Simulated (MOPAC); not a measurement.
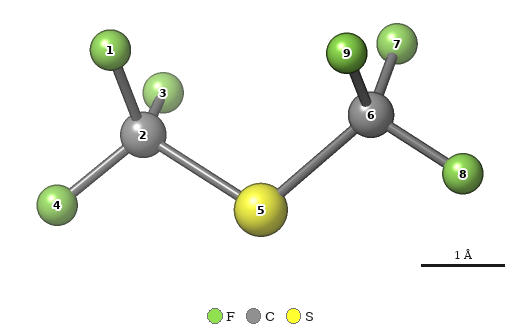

*The input geometry (ball-and-stick view, seen at a tilt; atoms are numbered from 1 in the order of the input).*

**C₂F₆S: frequency calculation (part 1 of 2)**

The run: frequency calculation of C₂F₆S, SMILES FC(F)(F)SC(F)(F)F. Method and program: MNDO, closed shell (MOPAC 23.2.5).

The geometry was optimised with MNDO.

Log
```
MOPAC v23.2.5
MNDO CALCULATION RESULTS

 *  MNDO       - The MNDO Hamiltonian to be used
 *  FORCE      - FORCE CALCULATION SPECIFIED
 *  THREADS=1  - MULTI-THREADING NOT USED
 *  AUX        - OUTPUT AUXILIARY INFORMATION
 *  THERMO     - THERMODYNAMIC QUANTITIES TO BE CALCULATED
MNDO FORCE THERMO(298,398,100) THREADS=1 AUX(PRECISION=6)
 C2F6S charge 0
 FC(F)(F)SC(F)(F)F
   ATOM   CHEMICAL          X               Y               Z
  NUMBER   SYMBOL      (ANGSTROMS)     (ANGSTROMS)     (ANGSTROMS)

     1       F          1.54706000  *  -0.92136900  *   0.80091700  *
     2       C          1.26227600  *  -0.62317000  *  -0.48583000  *
     3       F          0.70828600  *  -1.72520200  *  -1.03651900  *
     4       F          2.43311800  *  -0.40155400  *  -1.11866100  *
     5       S          0.21709400  *   0.84816100  *  -0.66560700  *
     6       C         -1.24463400  *   0.71856100  *   0.40016900  *
     7       F         -1.90884500  *  -0.44914400  *   0.25545500  *
     8       F         -2.10039900  *   1.71250700  *   0.08372600  *
     9       F         -0.94486600  *   0.84626700  *   1.71113900  *

          CARTESIAN COORDINATES

    NO.       ATOM           X           Y           Z

     1         F          1.5471     -0.9214      0.8009
     2         C          1.2623     -0.6232     -0.4858
     3         F          0.7083     -1.7252     -1.0365
     4         F          2.4331     -0.4016     -1.1187
     5         S          0.2171      0.8482     -0.6656
     6         C         -1.2446      0.7186      0.4002
     7         F         -1.9088     -0.4491      0.2555
     8         F         -2.1004      1.7125      0.0837
     9         F         -0.9449      0.8463      1.7111

           Empirical Formula: C2 F6 S  =     9 atoms

      MOLECULAR POINT GROUP   :   C2

      RHF CALCULATION, NO. OF DOUBLY OCCUPIED LEVELS = 28

          HEAT OF FORMATION =    -286.446317 KCALS/MOLE

          CARTESIAN COORDINATE DERIVATIVES

   NUMBER  ATOM         X            Y            Z

     1       F     -0.008050     0.008095     0.007574
     2       C     -0.023956     0.070739    -0.036969
     3       F     -0.023193    -0.067083    -0.015125
     4       F      0.053510    -0.005749     0.009791
     5       S     -0.051366     0.006834     0.004710
     6       C      0.038641     0.050534     0.036961
     7       F      0.031009    -0.064136     0.016802
     8       F     -0.018536     0.027455    -0.005121
     9       F      0.001942    -0.026688    -0.018621

 DIPOLE           X         Y         Z       TOTAL
 POINT-CHG.     1.743    -1.755    -0.252     2.486
 HYBRID        -1.019     1.026     0.147     1.454
 SUM            0.724    -0.728    -0.105     1.032

          GRADIENT NORM =   0.17623

          MOLECULAR WEIGHT =  170.07

          ROTATIONAL CONSTANTS IN CM(-1)

          A =    0.08560776   B =    0.02888680   C =    0.02805202

           PRINCIPAL MOMENTS OF INERTIA IN UNITS OF 10**(-40)*GRAM-CM**2

          A =      326.9885   B =      969.0499   C =      997.8872

          ORIENTATION OF MOLECULE IN FORCE CALCULATION

    NO.       ATOM         X         Y         Z

     1          F      -1.3543    0.2337   -1.4708
     2          C      -0.0031    0.2337   -1.4708
     3          F       0.3949    1.5245   -1.4708
     4          F       0.4017   -0.3128   -2.6361
     5          S       0.7131   -0.7180   -0.1030
     6          C      -0.0224   -0.2079    1.4745
     7          F      -0.0023    1.1296    1.6650
     8          F       0.6787   -0.7704    2.4807
     9          F      -1.3058   -0.6092    1.6033

    FIRST DERIVATIVES WILL BE USED IN THE CALCULATION OF SECOND DERIVATIVES

          ESTIMATED TIME TO COMPLETE CALCULATION =        0.42 SECONDS

    FOR POINT-GROUP C2   THERE ARE   2 UNIQUE SYMMETRY FUNCTIONS.

 STEP:   1 TIME =     0.01 SECS, INTEGRAL =      0.01 TIME LEFT: 172799.98
 STEP:   2 TIME =     0.01 SECS, INTEGRAL =      0.02 TIME LEFT: 172799.98
 STEP:   3 TIME =     0.01 SECS, INTEGRAL =      0.02 TIME LEFT: 172799.97
 STEP:   4 TIME =     0.00 SECS, INTEGRAL =      0.02 TIME LEFT: 172799.97
 STEP:   5 TIME =     0.01 SECS, INTEGRAL =      0.03 TIME LEFT: 172799.96
 STEP:   6 TIME =     0.01 SECS, INTEGRAL =      0.04 TIME LEFT: 172799.95
 STEP:   7 TIME =     0.01 SECS, INTEGRAL =      0.05 TIME LEFT: 172799.95
 STEP:   8 TIME =     0.00 SECS, INTEGRAL =      0.05 TIME LEFT: 172799.95
 STEP:   9 TIME =     0.01 SECS, INTEGRAL =      0.05 TIME LEFT: 172799.94
 STEP:  10 TIME =     0.01 SECS, INTEGRAL =      0.06 TIME LEFT: 172799.93
 STEP:  11 TIME =     0.00 SECS, INTEGRAL =      0.06 TIME LEFT: 172799.93
 STEP:  12 TIME =     0.01 SECS, INTEGRAL =      0.07 TIME LEFT: 172799.92
 STEP:  13 TIME =     0.01 SECS, INTEGRAL =      0.08 TIME LEFT: 172799.91
 STEP:  14 TIME =     0.01 SECS, INTEGRAL =      0.09 TIME LEFT: 172799.91
 STEP:  15 TIME =     0.01 SECS, INTEGRAL =      0.09 TIME LEFT: 172799.90
 STEP:  16                       INTEGRAL =      0.09 TIME LEFT: 172799.90
 STEP:  17                       INTEGRAL =      0.09 TIME LEFT: 172799.90
 STEP:  18                       INTEGRAL =      0.09 TIME LEFT: 172799.90
 STEP:  19                       INTEGRAL =      0.09 TIME LEFT: 172799.90
 STEP:  20                       INTEGRAL =      0.09 TIME LEFT: 172799.90
 STEP:  21                       INTEGRAL =      0.09 TIME LEFT: 172799.90
 STEP:  22                       INTEGRAL =      0.09 TIME LEFT: 172799.90
 STEP:  23                       INTEGRAL =      0.09 TIME LEFT: 172799.90
 STEP:  24                       INTEGRAL =      0.09 TIME LEFT: 172799.90
 STEP:  25                       INTEGRAL =      0.09 TIME LEFT: 172799.90
 STEP:  26                       INTEGRAL =      0.09 TIME LEFT: 172799.90
 STEP:  27                       INTEGRAL =      0.09 TIME LEFT: 172799.90

(To convert to Hartree/Bohr^2, multiply by (10^(-21) x N x a0^2)/(4.184 x 627.51) =  0.0642)

           FORCE MATRIX IN MILLIDYNES/ANGSTROM

                  F  1       C  2       F  3       F  4       S  5       C  6
 ------------------------------------------------------------------------------
     F    1  11.233706
     C    2   8.520534  20.150016
     F    3   1.865503   8.532870  11.243799
     F    4   1.848936   8.622102   1.860033  11.362465
     S    5   0.951943   2.432590   0.956675   1.013506   7.342352
     C    6   0.113814   0.626360   0.120973   0.145257   2.433376  20.150016
     F    7   0.030341   0.113602   0.045105   0.018615   0.951694   8.520534
     F    8   0.018710   0.144923   0.017550   0.047325   1.012715   8.622102
     F    9   0.044881   0.120957   0.023184   0.017531   0.957388   8.532870

                  F  7       F  8       F  9
 ------------------------------------------
     F    7  11.233706
     F    8   1.848936  11.362465
     F    9   1.865503   1.860033  11.243799

          HEAT OF FORMATION =    -286.446317 KCALS/MOLE

          ZERO POINT ENERGY      22.345 KCAL/MOL

           NORMAL COORDINATE ANALYSIS (Total motion = 1 Angstrom)

   Root No.       1         2         3         4         5         6         7         8

                 1 A       1 B       2 A       3 A       2 B       4 A       3 B       5 A

                  14.6      46.3     124.8     297.3     298.8     318.4     361.0     489.5

           1   -0.0234   -0.0019   -0.0051    0.0639   -0.0570    0.0187   -0.0412   -0.0186
           2   -0.1651    0.0036    0.0320   -0.0419    0.1110   -0.0478    0.0252   -0.1488
           3   -0.0744    0.1168   -0.1539    0.1372   -0.0853   -0.0438   -0.1272    0.0673
           4   -0.0235   -0.0019   -0.0066    0.0635   -0.0568    0.0176   -0.0403   -0.0203
           5   -0.0227   -0.0017    0.0175    0.0590    0.0544   -0.0148   -0.0365    0.0172
           6   -0.0034   -0.0001   -0.0617    0.0023    0.0342   -0.0954   -0.0053    0.0102
           7   -0.1606    0.0022    0.0068   -0.0398   -0.0799    0.0399    0.0387    0.1490
           8    0.0197   -0.0031    0.0126    0.0913    0.0615   -0.0220   -0.0621   -0.0377
           9    0.0605   -0.1439   -0.1282   -0.1559   -0.0411   -0.0587    0.1342    0.0420
          10    0.0950   -0.1064    0.0677    0.0596    0.0407   -0.0856   -0.0697    0.0135
          11    0.0588   -0.1022   -0.0697    0.0364   -0.0714    0.1281   -0.0286    0.0136
          12   -0.0005    0.0106    0.0024    0.0113    0.1276   -0.2032   -0.0194    0.0282
          13   -0.0001    0.1264   -0.0730   -0.0007   -0.0019    0.0072    0.1121   -0.1593
          14    0.0001    0.1227    0.0735    0.0007   -0.0013   -0.0073    0.1086    0.1604
          15    0.0000    0.0197    0.0105    0.0001   -0.0042   -0.0010    0.0192    0.0230
          16    0.0234   -0.0018   -0.0084   -0.0598    0.0578    0.0279   -0.0375   -0.0181
          17    0.0229   -0.0019   -0.0024   -0.0628   -0.0609   -0.0310   -0.0392    0.0215
          18    0.0035   -0.0001    0.0638   -0.0028    0.0177    0.0888   -0.0057   -0.0046
          19    0.1744    0.0201   -0.0098    0.0210    0.0968    0.0533    0.0061    0.1381
          20    0.0131   -0.0186   -0.0170   -0.0435   -0.0438   -0.0246   -0.0225    0.0286
          21    0.0526    0.1137    0.1561   -0.1494   -0.1075    0.0334   -0.1341   -0.0845
          22   -0.0598   -0.1014    0.0675   -0.0385   -0.0518   -0.0965   -0.0322   -0.0177
          23   -0.0943   -0.1072   -0.0664   -0.0576    0.0219    0.0552   -0.0663   -0.0094
          24   -0.0046    0.0099   -0.0219   -0.0144    0.1410    0.2295   -0.0248   -0.0276
          25   -0.0254   -0.0234    0.0057   -0.0675    0.0537    0.0293   -0.0418    0.0288
          26    0.1675    0.0228   -0.0251    0.0168   -0.0730   -0.0477    0.0189   -0.1414
          27   -0.0336   -0.1402    0.1264    0.1714   -0.0604    0.0487    0.1459   -0.0677

   Root No.       9        10        11        12        13        14        15        16

                 4 B       6 A       5 B       6 B       7 A       8 A       7 B       8 B

                 552.5     572.5     576.6     578.9     606.3     850.1     851.3    1358.1

           1   -0.0377    0.0884    0.0551    0.0986   -0.0676   -0.0965   -0.0826   -0.0976
           2   -0.0414   -0.0677   -0.0969    0.0655   -0.0553   -0.0235   -0.0179    0.0023
           3   -0.0824   -0.0634   -0.0471   -0.0301   -0.0631    0.0321    0.0330   -0.0043
           4   -0.0322    0.0780    0.0465    0.0897   -0.0545   -0.0653   -0.0610    0.0792
           5    0.0248    0.0776    0.0913   -0.0283    0.0411    0.0870    0.0842   -0.1060
           6    0.0655    0.0132    0.0190   -0.0181    0.0842   -0.1279   -0.1386    0.1585
           7    0.0528    0.0051    0.0458   -0.1106    0.0780    0.0507    0.0409    0.0267
           8    0.0020    0.1134    0.1052    0.0365    0.0074    0.0822    0.0749    0.0931
           9   -0.1013    0.0418    0.0335    0.0168   -0.0751    0.0327    0.0317   -0.0040
          10   -0.0624   -0.1192   -0.0966   -0.0591   -0.0328    0.0482    0.0422    0.0256
          11    0.1140   -0.0703   -0.0606   -0.0328    0.0789   -0.0641   -0.0576   -0.0347
          12    0.0244    0.0172    0.0464   -0.0749    0.0944   -0.0461   -0.0590   -0.0818
          13   -0.0024    0.0009   -0.0273   -0.0131    0.0674    0.0466   -0.0009    0.0001
          14   -0.0241   -0.0009   -0.0192   -0.0305   -0.0678   -0.0468   -0.0158    0.0019
          15    0.1517   -0.0001   -0.0548    0.1224   -0.0097   -0.0067    0.1037   -0.0128
          16    0.0333   -0.0800    0.0938   -0.0290   -0.0517   -0.0669    0.0625   -0.0811
          17   -0.0411   -0.0756    0.0437    0.0913    0.0658    0.0461   -0.0402    0.0553
          18    0.0560   -0.0129    0.0122   -0.0010   -0.0688    0.1470   -0.1564    0.1816
          19   -0.0533    0.0745   -0.1016    0.0622    0.0649    0.0202   -0.0145   -0.0000
          20   -0.0257   -0.0963    0.0610    0.1022    0.0581    0.1002   -0.0865   -0.0960
          21   -0.0802    0.0398   -0.0245   -0.0248    0.0635   -0.0211    0.0232   -0.0184
          22    0.1153    0.0692   -0.0550   -0.0441   -0.0909    0.0693   -0.0647   -0.0455
          23   -0.0648    0.1207   -0.1025   -0.0479    0.0457   -0.0540    0.0500    0.0368
          24   -0.0013   -0.0100    0.0404   -0.0771   -0.0766    0.0292   -0.0435   -0.0716
          25   -0.0115   -0.1183    0.1097    0.0366    0.0020   -0.0869    0.0793    0.0920
          26    0.0668    0.0006    0.0409   -0.1117   -0.0879   -0.0460    0.0361    0.0273
          27   -0.0920   -0.0255    0.0243   -0.0044    0.0636   -0.0275    0.0261   -0.0134

   Root No.      17        18        19        20        21

                 9 A      10 A       9 B      10 B      11 A

                1393.6    1571.6    1578.3    1585.7    1604.3

           1    0.0892   -0.0942   -0.0885   -0.0740    0.0695
           2   -0.0031   -0.0027    0.0027   -0.0038   -0.0041
           3    0.0048   -0.0026    0.0017   -0.0026   -0.0021
           4   -0.0782    0.2049    0.1973    0.1611   -0.1571
           5    0.1078    0.1868   -0.1047    0.2095    0.1508
           6   -0.1722    0.0238   -0.1650    0.0590    0.1645
           7   -0.0234   -0.0341    0.0010   -0.0340   -0.0082
           8   -0.0876   -0.1044    0.0177   -0.1074   -0.0432
           9    0.0049    0.0018    0.0030    0.0007   -0.0026
          10   -0.0247    0.0001   -0.0356    0.0075    0.0339
          11    0.0335   -0.0101    0.0445   -0.0195   -0.0444
          12    0.0853   -0.0142    0.1002   -0.0354   -0.0947
          13    0.0100   -0.0003   -0.0003   -0.0018    0.0050
          14   -0.0102    0.0003   -0.0002   -0.0018   -0.0050
          15   -0.0015    0.0000   -0.0009   -0.0001   -0.0007
          16   -0.0809   -0.1918   -0.1237    0.2185   -0.1699
          17    0.0525   -0.2000    0.2185    0.1517    0.1784
          18    0.1952   -0.0257   -0.1187    0.0507   -0.1172
          19    0.0011    0.0046    0.0015   -0.0054    0.0032
          20   -0.0876    0.0929   -0.0878   -0.0729   -0.0691
          21   -0.0178    0.0155   -0.0113   -0.0125   -0.0084
          22   -0.0449    0.0120    0.0577   -0.0242    0.0568
          23    0.0364   -0.0021   -0.0494    0.0124   -0.0469
          24   -0.0753    0.0125    0.0867   -0.0308    0.0816
          25    0.0864    0.1037    0.0179   -0.1068    0.0432
          26    0.0243    0.0343    0.0006   -0.0342    0.0080
          27   -0.0140   -0.0119    0.0006    0.0113   -0.0025

           MASS-WEIGHTED COORDINATE ANALYSIS (NORMAL COORDINATES)

   Root No.       1         2         3         4         5         6         7         8

                 1 A       1 B       2 A       3 A       2 B       4 A       3 B       5 A

                  14.6      46.3     124.8     297.3     298.8     318.4     361.0     489.5

           1   -0.0599   -0.0047   -0.0146    0.1724   -0.1614    0.0463   -0.1096   -0.0422
           2   -0.4225    0.0087    0.0904   -0.1131    0.3140   -0.1186    0.0669   -0.3368
           3   -0.1903    0.2872   -0.4349    0.3703   -0.2414   -0.1087   -0.3383    0.1523
           4   -0.0479   -0.0037   -0.0148    0.1364   -0.1278    0.0348   -0.0852   -0.0365
           5   -0.0462   -0.0034    0.0392    0.1267    0.1225   -0.0291   -0.0771    0.0309
           6   -0.0070   -0.0002   -0.1386    0.0049    0.0770   -0.1881   -0.0113    0.0183
           7   -0.4109    0.0055    0.0191   -0.1075   -0.2262    0.0990    0.1030    0.3372
           8    0.0505   -0.0076    0.0356    0.2463    0.1741   -0.0545   -0.1653   -0.0852
           9    0.1548   -0.3537   -0.3624   -0.4207   -0.1164   -0.1456    0.3569    0.0951
          10    0.2432   -0.2615    0.1913    0.1610    0.1153   -0.2124   -0.1854    0.0306
          11    0.1506   -0.2512   -0.1970    0.0981   -0.2022    0.3177   -0.0759    0.0308
          12   -0.0012    0.0261    0.0068    0.0306    0.3611   -0.5040   -0.0515    0.0639
          13   -0.0003    0.4035   -0.2679   -0.0023   -0.0069    0.0231    0.3874   -0.4681
          14    0.0003    0.3917    0.2700    0.0023   -0.0046   -0.0235    0.3752    0.4714
          15    0.0000    0.0629    0.0387    0.0002   -0.0154   -0.0034    0.0663    0.0676
          16    0.0475   -0.0034   -0.0189   -0.1282    0.1301    0.0549   -0.0793   -0.0326
          17    0.0465   -0.0037   -0.0053   -0.1348   -0.1370   -0.0612   -0.0830    0.0387
          18    0.0070   -0.0002    0.1435   -0.0061    0.0398    0.1752   -0.0121   -0.0083
          19    0.4462    0.0493   -0.0277    0.0567    0.2739    0.1323    0.0163    0.3124
          20    0.0336   -0.0457   -0.0481   -0.1175   -0.1240   -0.0610   -0.0599    0.0646
          21    0.1346    0.2794    0.4410   -0.4032   -0.3044    0.0829   -0.3565   -0.1913
          22   -0.1530   -0.2493    0.1908   -0.1039   -0.1466   -0.2394   -0.0856   -0.0400
          23   -0.2414   -0.2634   -0.1876   -0.1556    0.0621    0.1369   -0.1764   -0.0212
          24   -0.0118    0.0243   -0.0620   -0.0389    0.3990    0.5692   -0.0659   -0.0625
          25   -0.0649   -0.0576    0.0160   -0.1821    0.1521    0.0728   -0.1111    0.0651
          26    0.4286    0.0559   -0.0710    0.0453   -0.2065   -0.1183    0.0504   -0.3199
          27   -0.0861   -0.3446    0.3573    0.4626   -0.1708    0.1208    0.3879   -0.1532

   Root No.       9        10        11        12        13        14        15        16

                 4 B       6 A       5 B       6 B       7 A       8 A       7 B       8 B

                 552.5     572.5     576.6     578.9     606.3     850.1     851.3    1358.1
```

Timing: the MOPAC run behind this (9 atoms in its input) took 0.12 s (wall time) on one thread of Arm Neoverse V1. The command was `mopac mol.mop`. The host was shared with other jobs, which can slow a run.
